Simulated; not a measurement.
# The band structure of 1T-ZrS₂ 3 layers

1T-ZrS₂ 3 layers; a = 3.643 Å in the plane. The plot shows bands calculated with the PBE functional (a plane-wave cutoff of 420 eV and 18 × 18 × 1 k-points). Zero is the top of the valence band.

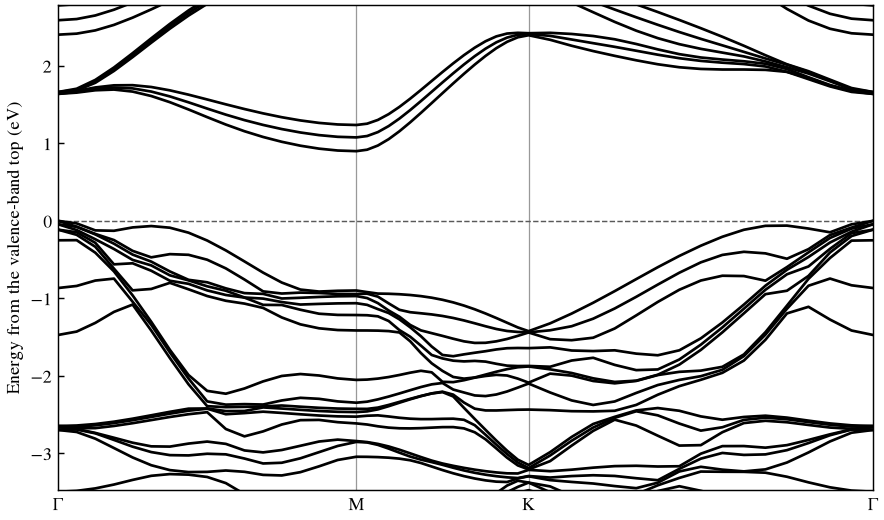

**Where on the path does the valence band peak?** At Γ.

**Where is the bottom of the conduction band?** At M.

**Is the gap on this path direct, and how large is it?** Indirect, 0.90 eV; the smallest vertical gap is 1.59 eV.

Gaps from PBE tend to fall short of measured ones, often by a third or more.

Run time: 36 s on 4 threads of Arm Neoverse V1, shared host (SCF, bands and DOS, PBE-D3(BJ), ZrS2, 9 atoms, k-mesh 18×18×1, cutoff 420 eV).
